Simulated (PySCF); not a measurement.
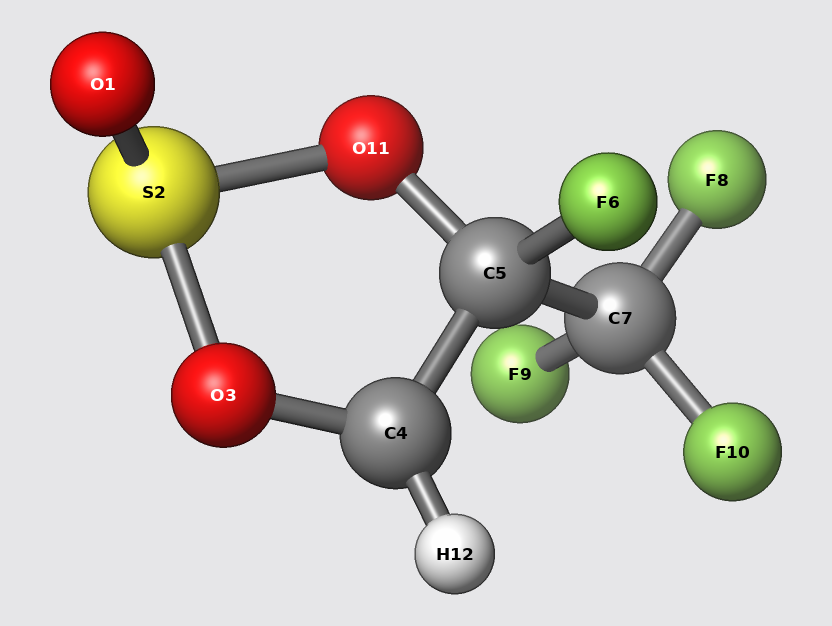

State: neutral, doublet. Computed geometry: GFN2-xTB optimisation. No frequency run is at hand to confirm it as a minimum. Properties computed with UKS B3LYP, pcH-1 on C F H O S, non-relativistic (PySCF 2.14.0).

Give the isotropic hyperfine couplings (Fermi-contact term alone) of O1, S2, O3, C4, C5, F6, C7, F8, F9, F10, O11, H12.

```csv
atom,isotope,a_iso (MHz)
O1,17O,−5.3
S2,33S,3.8
O3,17O,−22.6
C4,13C,104.7
C5,13C,−13.0
F6,19F,235.4
C7,13C,21.9
F8,19F,9.5
F9,19F,21.9
F10,19F,2.6
O11,17O,−2.7
H12,1H,−59.6
```

Time and hardware: the PySCF run behind this (12 atoms in its input) needed 2.1 min on one thread of Arm Neoverse V1, with a peak memory of 1.2 GiB. The host was shared with other jobs.
